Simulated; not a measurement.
# Run report: CH5BFN, molecular dynamics (part 1 of 2)

System: CH5BFN.
Method: RKS B3LYP-D4/def2-SVP.

It belongs to a series of runs on one base structure; here: dynamics from the start. Figures and captions count atoms from 1; the log counts them from 0 in places.

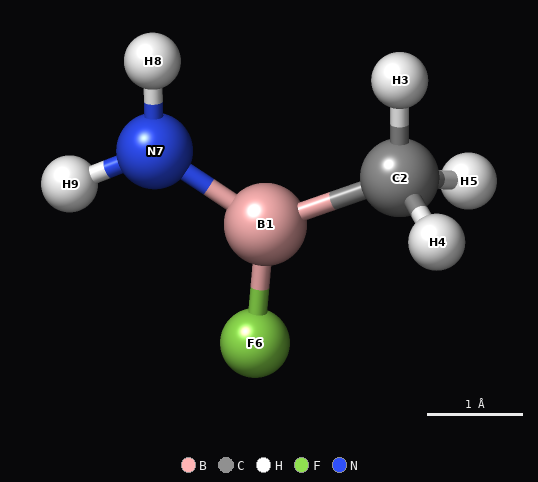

Figure 1. The starting structure (ball-and-stick view, seen at a tilt; atoms are numbered from 1 in the order of the input). Bond lengths as drawn: B–C 1.57 Å, B–F 1.35 Å, B–N 1.40 Å, C–H 1.10 Å and H–N 1.01 Å.

Input file:
```yaml
crystal:
  periodic: [false, false, false]
  atoms:
    - { symbol: B, position_ang: [-0.106529, 0.133975, 0.013134] }
    - { symbol: C, position_ang: [-0.033099, -0.071519, 1.572389] }
    - { symbol: H, position_ang: [-0.988281, -0.370666, 2.030493] }
    - { symbol: H, position_ang: [0.720711, -0.839079, 1.818422] }
    - { symbol: H, position_ang: [0.305028, 0.858292, 2.061402] }
    - { symbol: F, position_ang: [1.017956, 0.488383, -0.646201] }
    - { symbol: "N", position_ang: [-1.270634, -0.025916, -0.749136] }
    - { symbol: H, position_ang: [-2.162278, -0.288329, -0.351072] }
    - { symbol: H, position_ang: [-1.284673, 0.11486, -1.752932] }
basis:
  gaussian: { orbitals: def2-SVP }
hamiltonian:
  xc: b3lyp
  dispersion: d4
md:
  timestep: 0.5
  n_steps: 100
  ensemble: nvt_langevin
  temperature: 1000.0
  initial_velocities: maxwell_boltzmann
  seed: 660066
  friction: 0.05
```

Launched with:
```bash
dft run input.yaml --threads 2 --pin off --max-ram 3072MiB --backend cpu --events-out ev --progress --plain --runs-dir out
```

The program's output:
```
Engine: dft, aarch64-unknown-linux-gnu
Functional definition: B3LYP
  parameter a0 = 0.2
  parameter ax = 0.72
  parameter ac = 0.81
  exchange = (1 - a0 - ax)*slater_x + ax*b88_x + a0*exact_x
  correlation = (1 - ac)*vwn_rpa_c + ac*lyp_c
902 factors; integrals over basis functions are off by at most 4.6e-4 eV
mean field evaluation 1: about -5991.5203 eV, gradient 6.7e1 eV
mean field evaluation 2: about -5985.8460 eV, gradient 8.1e1 eV
mean field evaluation 4: about -6000.6995 eV, gradient 3.2e0 eV
mean field evaluation 8: about -6000.7161 eV, gradient 4.5e-2 eV
mean field -6000.71610804 eV, -220.5222495389 hartree, gradient 3.4e-5 eV, S^2 0.000000; 0 other end points of the search recorded, 0 dependent functions left out
the calculation of the forces begins
reference -6000.71631929 eV, -220.5222573022 hartree; 16, 16 occupied and 65, 65 virtual orbitals, 902 factors
md step     0: t =     0.00 fs  T =   888.9 K  F+E_penalty+E_count = -6000.90349590 eV  E_kin = 1.034080 eV  (24 SCF iters)
these checks for a lower state are left out or cut short: starts, cluster_reference, orbital_swaps, neighbouring_geometries, increment
902 factors; integrals over basis functions are off by at most 4.1e-4 eV
mean field evaluation 16: about -6000.7035 eV, gradient 4.5e-3 eV
mean field -6000.70135512 eV, -220.5217073791 hartree, gradient 3.5e-5 eV, S^2 0.000000; 0 other end points of the search recorded, 0 dependent functions left out
the calculation of the forces begins
reference -6000.70156552 eV, -220.5217151111 hartree; 16, 16 occupied and 65, 65 virtual orbitals, 902 factors
md step     1: t =     0.50 fs  T =   866.7 K  F+E_penalty+E_count = -6000.88912474 eV  E_kin = 1.008234 eV  (24 SCF iters, 3 dispersion substeps)
[... from here on the SCF iterations and repeated set-up lines of each step are left out, up to the last step ...]
md step     2: t =     1.00 fs  T =   816.5 K  F+E_penalty+E_count = -6000.85311830 eV  E_kin = 0.949887 eV  (24 SCF iters, 3 dispersion substeps)
md step     3: t =     1.50 fs  T =   748.9 K  F+E_penalty+E_count = -6000.81271818 eV  E_kin = 0.871265 eV  (23 SCF iters, 3 dispersion substeps)
md step     4: t =     2.00 fs  T =   746.4 K  F+E_penalty+E_count = -6000.77350748 eV  E_kin = 0.868278 eV  (23 SCF iters, 3 dispersion substeps)
md step     5: t =     2.50 fs  T =   789.9 K  F+E_penalty+E_count = -6000.73511562 eV  E_kin = 0.918925 eV  (24 SCF iters, 3 dispersion substeps)
md step     6: t =     3.00 fs  T =   825.8 K  F+E_penalty+E_count = -6000.69761228 eV  E_kin = 0.960692 eV  (24 SCF iters, 3 dispersion substeps)
md step     7: t =     3.50 fs  T =   715.4 K  F+E_penalty+E_count = -6000.66347581 eV  E_kin = 0.832226 eV  (24 SCF iters, 3 dispersion substeps)
md step     8: t =     4.00 fs  T =   716.6 K  F+E_penalty+E_count = -6000.63471116 eV  E_kin = 0.833595 eV  (23 SCF iters, 3 dispersion substeps)
md step     9: t =     4.50 fs  T =   677.0 K  F+E_penalty+E_count = -6000.59754900 eV  E_kin = 0.787529 eV  (24 SCF iters, 3 dispersion substeps)
md step    10: t =     5.00 fs  T =   612.7 K  F+E_penalty+E_count = -6000.54474640 eV  E_kin = 0.712835 eV  (24 SCF iters, 3 dispersion substeps)
md step    11: t =     5.50 fs  T =   622.1 K  F+E_penalty+E_count = -6000.47789373 eV  E_kin = 0.723665 eV  (24 SCF iters, 3 dispersion substeps)
md step    12: t =     6.00 fs  T =   656.1 K  F+E_penalty+E_count = -6000.39645141 eV  E_kin = 0.763258 eV  (24 SCF iters, 3 dispersion substeps)
md step    13: t =     6.50 fs  T =   550.1 K  F+E_penalty+E_count = -6000.31501710 eV  E_kin = 0.639958 eV  (24 SCF iters, 3 dispersion substeps)
md step    14: t =     7.00 fs  T =   526.5 K  F+E_penalty+E_count = -6000.25376590 eV  E_kin = 0.612511 eV  (23 SCF iters, 3 dispersion substeps)
md step    15: t =     7.50 fs  T =   545.3 K  F+E_penalty+E_count = -6000.21149191 eV  E_kin = 0.634425 eV  (24 SCF iters, 3 dispersion substeps)
md step    16: t =     8.00 fs  T =   511.3 K  F+E_penalty+E_count = -6000.20454627 eV  E_kin = 0.594834 eV  (24 SCF iters, 3 dispersion substeps)
md step    17: t =     8.50 fs  T =   529.3 K  F+E_penalty+E_count = -6000.21806992 eV  E_kin = 0.615790 eV  (24 SCF iters, 3 dispersion substeps)
md step    18: t =     9.00 fs  T =   566.1 K  F+E_penalty+E_count = -6000.23783357 eV  E_kin = 0.658577 eV  (24 SCF iters, 3 dispersion substeps)
md step    19: t =     9.50 fs  T =   673.3 K  F+E_penalty+E_count = -6000.27512255 eV  E_kin = 0.783288 eV  (24 SCF iters, 3 dispersion substeps)
md step    20: t =    10.00 fs  T =   743.1 K  F+E_penalty+E_count = -6000.31632603 eV  E_kin = 0.864525 eV  (25 SCF iters, 3 dispersion substeps)
md step    21: t =    10.50 fs  T =   809.7 K  F+E_penalty+E_count = -6000.34654525 eV  E_kin = 0.941901 eV  (23 SCF iters, 3 dispersion substeps)
md step    22: t =    11.00 fs  T =   722.2 K  F+E_penalty+E_count = -6000.36801954 eV  E_kin = 0.840159 eV  (23 SCF iters, 3 dispersion substeps)
md step    23: t =    11.50 fs  T =   735.6 K  F+E_penalty+E_count = -6000.39613375 eV  E_kin = 0.855718 eV  (23 SCF iters, 3 dispersion substeps)
md step    24: t =    12.00 fs  T =   823.8 K  F+E_penalty+E_count = -6000.43458269 eV  E_kin = 0.958382 eV  (24 SCF iters, 3 dispersion substeps)
md step    25: t =    12.50 fs  T =   824.9 K  F+E_penalty+E_count = -6000.45658422 eV  E_kin = 0.959693 eV  (24 SCF iters, 3 dispersion substeps)
md step    26: t =    13.00 fs  T =   928.2 K  F+E_penalty+E_count = -6000.45247326 eV  E_kin = 1.079848 eV  (24 SCF iters, 3 dispersion substeps)
md step    27: t =    13.50 fs  T =  1056.1 K  F+E_penalty+E_count = -6000.41894312 eV  E_kin = 1.228597 eV  (24 SCF iters, 3 dispersion substeps)
md step    28: t =    14.00 fs  T =  1023.3 K  F+E_penalty+E_count = -6000.37007067 eV  E_kin = 1.190390 eV  (24 SCF iters, 3 dispersion substeps)
md step    29: t =    14.50 fs  T =  1031.9 K  F+E_penalty+E_count = -6000.33624290 eV  E_kin = 1.200502 eV  (24 SCF iters, 3 dispersion substeps)
md step    30: t =    15.00 fs  T =  1115.8 K  F+E_penalty+E_count = -6000.31018481 eV  E_kin = 1.298027 eV  (24 SCF iters, 3 dispersion substeps)
md step    31: t =    15.50 fs  T =   985.8 K  F+E_penalty+E_count = -6000.29311779 eV  E_kin = 1.146876 eV  (24 SCF iters, 3 dispersion substeps)
md step    32: t =    16.00 fs  T =  1042.1 K  F+E_penalty+E_count = -6000.29886550 eV  E_kin = 1.212334 eV  (24 SCF iters, 3 dispersion substeps)
md step    33: t =    16.50 fs  T =  1068.8 K  F+E_penalty+E_count = -6000.31839861 eV  E_kin = 1.243415 eV  (23 SCF iters, 3 dispersion substeps)
md step    34: t =    17.00 fs  T =  1151.0 K  F+E_penalty+E_count = -6000.33038811 eV  E_kin = 1.338948 eV  (24 SCF iters, 3 dispersion substeps)
md step    35: t =    17.50 fs  T =  1123.7 K  F+E_penalty+E_count = -6000.32854241 eV  E_kin = 1.307210 eV  (24 SCF iters, 3 dispersion substeps)
md step    36: t =    18.00 fs  T =  1115.0 K  F+E_penalty+E_count = -6000.31118045 eV  E_kin = 1.297113 eV  (24 SCF iters, 3 dispersion substeps)
md step    37: t =    18.50 fs  T =   883.0 K  F+E_penalty+E_count = -6000.27460265 eV  E_kin = 1.027286 eV  (24 SCF iters, 3 dispersion substeps)
md step    38: t =    19.00 fs  T =   769.9 K  F+E_penalty+E_count = -6000.23270312 eV  E_kin = 0.895597 eV  (24 SCF iters, 3 dispersion substeps)
md step    39: t =    19.50 fs  T =   706.5 K  F+E_penalty+E_count = -6000.20491641 eV  E_kin = 0.821920 eV  (23 SCF iters, 3 dispersion substeps)
md step    40: t =    20.00 fs  T =   847.0 K  F+E_penalty+E_count = -6000.19987802 eV  E_kin = 0.985298 eV  (23 SCF iters, 3 dispersion substeps)
md step    41: t =    20.50 fs  T =   858.2 K  F+E_penalty+E_count = -6000.21946328 eV  E_kin = 0.998429 eV  (24 SCF iters, 3 dispersion substeps)
md step    42: t =    21.00 fs  T =   719.0 K  F+E_penalty+E_count = -6000.26084114 eV  E_kin = 0.836430 eV  (24 SCF iters, 3 dispersion substeps)
md step    43: t =    21.50 fs  T =   786.8 K  F+E_penalty+E_count = -6000.30294466 eV  E_kin = 0.915324 eV  (25 SCF iters, 3 dispersion substeps)
md step    44: t =    22.00 fs  T =   737.6 K  F+E_penalty+E_count = -6000.33434355 eV  E_kin = 0.858067 eV  (24 SCF iters, 3 dispersion substeps)
md step    45: t =    22.50 fs  T =   720.6 K  F+E_penalty+E_count = -6000.35564314 eV  E_kin = 0.838249 eV  (24 SCF iters, 3 dispersion substeps)
md step    46: t =    23.00 fs  T =   738.6 K  F+E_penalty+E_count = -6000.37447147 eV  E_kin = 0.859207 eV  (24 SCF iters, 3 dispersion substeps)
md step    47: t =    23.50 fs  T =   666.1 K  F+E_penalty+E_count = -6000.39049701 eV  E_kin = 0.774918 eV  (24 SCF iters, 3 dispersion substeps)
md step    48: t =    24.00 fs  T =   770.7 K  F+E_penalty+E_count = -6000.38964940 eV  E_kin = 0.896593 eV  (24 SCF iters, 3 dispersion substeps)
md step    49: t =    24.50 fs  T =   798.4 K  F+E_penalty+E_count = -6000.36308767 eV  E_kin = 0.928826 eV  (25 SCF iters, 3 dispersion substeps)
md step    50: t =    25.00 fs  T =   706.2 K  F+E_penalty+E_count = -6000.31546070 eV  E_kin = 0.821597 eV  (25 SCF iters, 3 dispersion substeps)
md step    51: t =    25.50 fs  T =   783.0 K  F+E_penalty+E_count = -6000.27009943 eV  E_kin = 0.910945 eV  (24 SCF iters, 3 dispersion substeps)
md step    52: t =    26.00 fs  T =   751.0 K  F+E_penalty+E_count = -6000.23653787 eV  E_kin = 0.873654 eV  (25 SCF iters, 3 dispersion substeps)
md step    53: t =    26.50 fs  T =   654.2 K  F+E_penalty+E_count = -6000.20880454 eV  E_kin = 0.761035 eV  (24 SCF iters, 3 dispersion substeps)
md step    54: t =    27.00 fs  T =   513.6 K  F+E_penalty+E_count = -6000.19970440 eV  E_kin = 0.597537 eV  (24 SCF iters, 3 dispersion substeps)
md step    55: t =    27.50 fs  T =   501.8 K  F+E_penalty+E_count = -6000.21521959 eV  E_kin = 0.583782 eV  (24 SCF iters, 3 dispersion substeps)
md step    56: t =    28.00 fs  T =   520.9 K  F+E_penalty+E_count = -6000.24377324 eV  E_kin = 0.605964 eV  (24 SCF iters, 3 dispersion substeps)
md step    57: t =    28.50 fs  T =   605.1 K  F+E_penalty+E_count = -6000.27919204 eV  E_kin = 0.703935 eV  (25 SCF iters, 3 dispersion substeps)
md step    58: t =    29.00 fs  T =   632.3 K  F+E_penalty+E_count = -6000.29093138 eV  E_kin = 0.735570 eV  (25 SCF iters, 3 dispersion substeps)
md step    59: t =    29.50 fs  T =   567.8 K  F+E_penalty+E_count = -6000.26155898 eV  E_kin = 0.660590 eV  (24 SCF iters, 3 dispersion substeps)
md step    60: t =    30.00 fs  T =   561.0 K  F+E_penalty+E_count = -6000.21715210 eV  E_kin = 0.652669 eV  (24 SCF iters, 3 dispersion substeps)
md step    61: t =    30.50 fs  T =   641.5 K  F+E_penalty+E_count = -6000.17486633 eV  E_kin = 0.746247 eV  (24 SCF iters, 3 dispersion substeps)
md step    62: t =    31.00 fs  T =   697.9 K  F+E_penalty+E_count = -6000.13556355 eV  E_kin = 0.811847 eV  (25 SCF iters, 3 dispersion substeps)
md step    63: t =    31.50 fs  T =   777.3 K  F+E_penalty+E_count = -6000.08986638 eV  E_kin = 0.904283 eV  (24 SCF iters, 3 dispersion substeps)
md step    64: t =    32.00 fs  T =   689.3 K  F+E_penalty+E_count = -6000.05252808 eV  E_kin = 0.801890 eV  (24 SCF iters, 3 dispersion substeps)
md step    65: t =    32.50 fs  T =   796.1 K  F+E_penalty+E_count = -6000.03418690 eV  E_kin = 0.926113 eV  (24 SCF iters, 3 dispersion substeps)
md step    66: t =    33.00 fs  T =   683.0 K  F+E_penalty+E_count = -6000.02436486 eV  E_kin = 0.794540 eV  (24 SCF iters, 3 dispersion substeps)
md step    67: t =    33.50 fs  T =   843.6 K  F+E_penalty+E_count = -6000.03397431 eV  E_kin = 0.981400 eV  (24 SCF iters, 3 dispersion substeps)
md step    68: t =    34.00 fs  T =   854.8 K  F+E_penalty+E_count = -6000.06520207 eV  E_kin = 0.994371 eV  (24 SCF iters, 3 dispersion substeps)
md step    69: t =    34.50 fs  T =   922.7 K  F+E_penalty+E_count = -6000.11494268 eV  E_kin = 1.073455 eV  (24 SCF iters, 3 dispersion substeps)
md step    70: t =    35.00 fs  T =  1034.9 K  F+E_penalty+E_count = -6000.16417770 eV  E_kin = 1.203899 eV  (25 SCF iters, 3 dispersion substeps)
md step    71: t =    35.50 fs  T =  1027.2 K  F+E_penalty+E_count = -6000.19268126 eV  E_kin = 1.194942 eV  (24 SCF iters, 3 dispersion substeps)
md step    72: t =    36.00 fs  T =  1116.5 K  F+E_penalty+E_count = -6000.20440342 eV  E_kin = 1.298864 eV  (24 SCF iters, 3 dispersion substeps)
md step    73: t =    36.50 fs  T =  1085.3 K  F+E_penalty+E_count = -6000.18121658 eV  E_kin = 1.262526 eV  (24 SCF iters, 3 dispersion substeps)
md step    74: t =    37.00 fs  T =  1028.2 K  F+E_penalty+E_count = -6000.13664928 eV  E_kin = 1.196138 eV  (24 SCF iters, 3 dispersion substeps)
md step    75: t =    37.50 fs  T =   884.7 K  F+E_penalty+E_count = -6000.13965573 eV  E_kin = 1.029202 eV  (24 SCF iters, 3 dispersion substeps)
md step    76: t =    38.00 fs  T =   997.1 K  F+E_penalty+E_count = -6000.20394805 eV  E_kin = 1.159966 eV  (23 SCF iters, 3 dispersion substeps)
md step    77: t =    38.50 fs  T =  1016.4 K  F+E_penalty+E_count = -6000.27154879 eV  E_kin = 1.182383 eV  (23 SCF iters, 3 dispersion substeps)
md step    78: t =    39.00 fs  T =   991.5 K  F+E_penalty+E_count = -6000.30735147 eV  E_kin = 1.153506 eV  (24 SCF iters, 3 dispersion substeps)
md step    79: t =    39.50 fs  T =  1083.6 K  F+E_penalty+E_count = -6000.30396928 eV  E_kin = 1.260648 eV  (24 SCF iters, 3 dispersion substeps)
md step    80: t =    40.00 fs  T =  1022.2 K  F+E_penalty+E_count = -6000.26117906 eV  E_kin = 1.189120 eV  (24 SCF iters, 3 dispersion substeps)
md step    81: t =    40.50 fs  T =   875.9 K  F+E_penalty+E_count = -6000.18614798 eV  E_kin = 1.018971 eV  (24 SCF iters, 3 dispersion substeps)
md step    82: t =    41.00 fs  T =   861.7 K  F+E_penalty+E_count = -6000.09578162 eV  E_kin = 1.002408 eV  (23 SCF iters, 3 dispersion substeps)
md step    83: t =    41.50 fs  T =   851.3 K  F+E_penalty+E_count = -5999.99309137 eV  E_kin = 0.990389 eV  (24 SCF iters, 3 dispersion substeps)
md step    84: t =    42.00 fs  T =   764.9 K  F+E_penalty+E_count = -5999.90120490 eV  E_kin = 0.889897 eV  (23 SCF iters, 3 dispersion substeps)
md step    85: t =    42.50 fs  T =   854.0 K  F+E_penalty+E_count = -5999.83900955 eV  E_kin = 0.993520 eV  (23 SCF iters, 3 dispersion substeps)
md step    86: t =    43.00 fs  T =   741.5 K  F+E_penalty+E_count = -5999.80805469 eV  E_kin = 0.862649 eV  (23 SCF iters, 3 dispersion substeps)
md step    87: t =    43.50 fs  T =   794.3 K  F+E_penalty+E_count = -5999.81045600 eV  E_kin = 0.924037 eV  (24 SCF iters, 3 dispersion substeps)
md step    88: t =    44.00 fs  T =   847.2 K  F+E_penalty+E_count = -5999.84193581 eV  E_kin = 0.985600 eV  (24 SCF iters, 3 dispersion substeps)
md step    89: t =    44.50 fs  T =   911.2 K  F+E_penalty+E_count = -5999.91216942 eV  E_kin = 1.060087 eV  (24 SCF iters, 3 dispersion substeps)
md step    90: t =    45.00 fs  T =   885.8 K  F+E_penalty+E_count = -5999.99749132 eV  E_kin = 1.030514 eV  (24 SCF iters, 3 dispersion substeps)
md step    91: t =    45.50 fs  T =   921.0 K  F+E_penalty+E_count = -6000.06841075 eV  E_kin = 1.071440 eV  (24 SCF iters, 3 dispersion substeps)
md step    92: t =    46.00 fs  T =  1046.6 K  F+E_penalty+E_count = -6000.12051932 eV  E_kin = 1.217537 eV  (24 SCF iters, 3 dispersion substeps)
md step    93: t =    46.50 fs  T =   910.1 K  F+E_penalty+E_count = -6000.13950116 eV  E_kin = 1.058719 eV  (24 SCF iters, 3 dispersion substeps)
md step    94: t =    47.00 fs  T =  1031.3 K  F+E_penalty+E_count = -6000.13062056 eV  E_kin = 1.199800 eV  (24 SCF iters, 3 dispersion substeps)
md step    95: t =    47.50 fs  T =  1168.0 K  F+E_penalty+E_count = -6000.07553547 eV  E_kin = 1.358832 eV  (24 SCF iters, 3 dispersion substeps)
md step    96: t =    48.00 fs  T =  1106.4 K  F+E_penalty+E_count = -5999.99851060 eV  E_kin = 1.287153 eV  (24 SCF iters, 3 dispersion substeps)
md step    97: t =    48.50 fs  T =  1016.0 K  F+E_penalty+E_count = -5999.97095676 eV  E_kin = 1.181987 eV  (24 SCF iters, 3 dispersion substeps)
md step    98: t =    49.00 fs  T =   986.0 K  F+E_penalty+E_count = -6000.02458742 eV  E_kin = 1.147093 eV  (24 SCF iters, 3 dispersion substeps)
md step    99: t =    49.50 fs  T =   985.9 K  F+E_penalty+E_count = -6000.12962562 eV  E_kin = 1.146966 eV  (24 SCF iters, 3 dispersion substeps)
these checks for a lower state are left out or cut short: starts, cluster_reference, orbital_swaps, neighbouring_geometries, increment
902 factors; integrals over basis functions are off by at most 4.1e-4 eV
mean field evaluation 576: about -6000.0478 eV, gradient 1.5e-5 eV
mean field -6000.04784531 eV, -220.4976913365 hartree, gradient 4.5e-5 eV, S^2 0.000000; 0 other end points of the search recorded, 0 dependent functions left out
the calculation of the forces begins
reference -6000.04805567 eV, -220.4976990673 hartree; 16, 16 occupied and 65, 65 virtual orbitals, 902 factors
902 factors; integrals over basis functions are off by at most 4.1e-4 eV
mean field -6000.04784531 eV, -220.4976913365 hartree, gradient 4.5e-5 eV, S^2 0.000000; 1 other end points of the search recorded, 0 dependent functions left out
the calculation of the forces begins
reference -6000.04805567 eV, -220.4976990673 hartree; 16, 16 occupied and 65, 65 virtual orbitals, 902 factors
md step   100: t =    50.00 fs  T =  1086.8 K  F+E_penalty+E_count = -6000.23764564 eV  E_kin = 1.264319 eV  (25 SCF iters, 3 dispersion substeps)
```

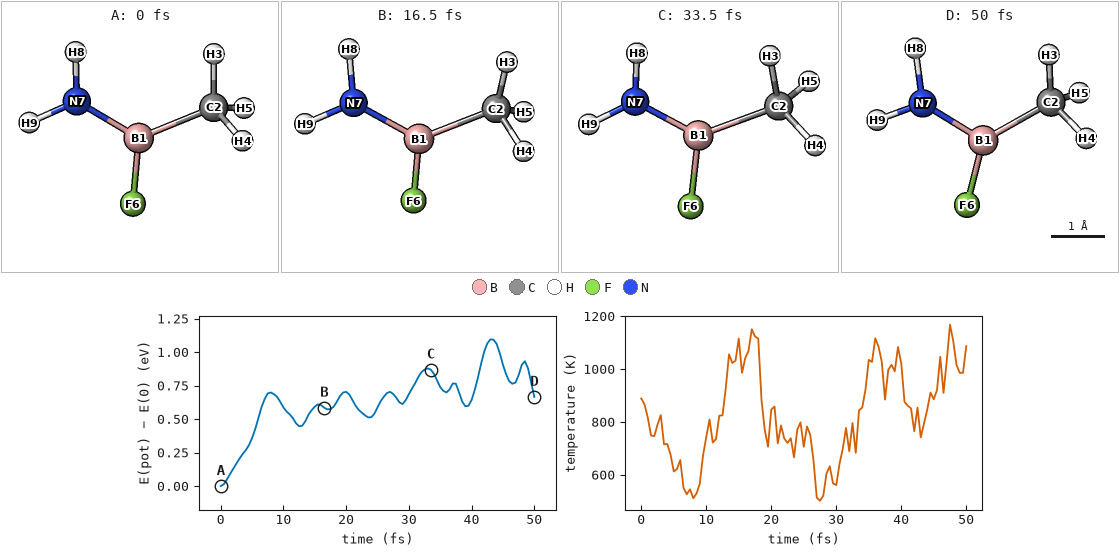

Figure 2. Frames of the molecular dynamics (ball-and-stick, seen at a tilt) above the curves, on which the letters mark them. The trajectory kept here has 101 frames over 50 fs. The temperature starts at 889 K, ranges from 502 to 1168 K and averages 856 K over the second half. The potential energy ends 0.666 eV above its first value. After an unweighted best fit of the last frame on the first, the root-mean-square displacement is 0.18 Å.

Cost: the B3LYP-D4/def2-SVP dynamics run behind this (9 atoms in its input) took 2.2 min on 2 threads of Arm Neoverse V1, with a peak memory of 0.14 GiB. The host was shared, so the time is rough. The program was a development build.
